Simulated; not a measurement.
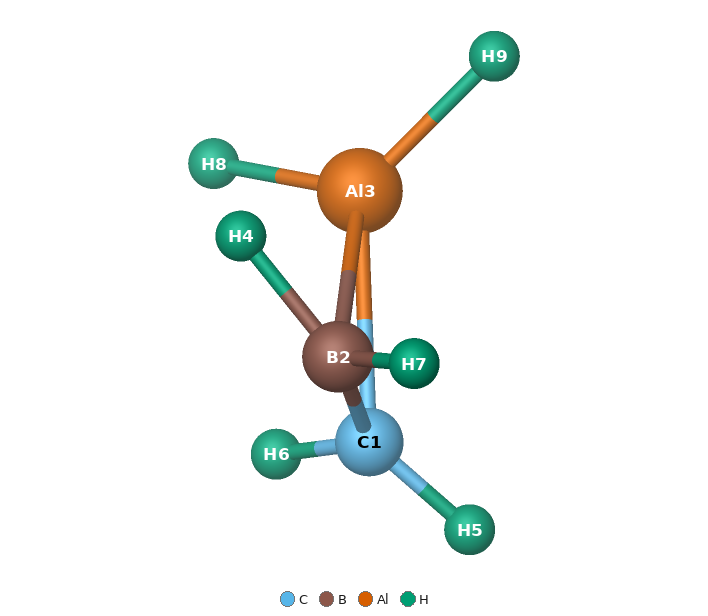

Atoms carry their numbers in the input. The computed structure is the end point of a PBE-D4/def2-SVP optimisation. No frequency run is at hand to confirm it as a minimum.

> Which bond is the longest?

B2–Al3, 2.220 Å.

Time and hardware: the run behind this (9 atoms in its input) took 15 s of wall time on 2 threads of Arm Neoverse V2. The host was shared, so the time is rough. The program was a development build.
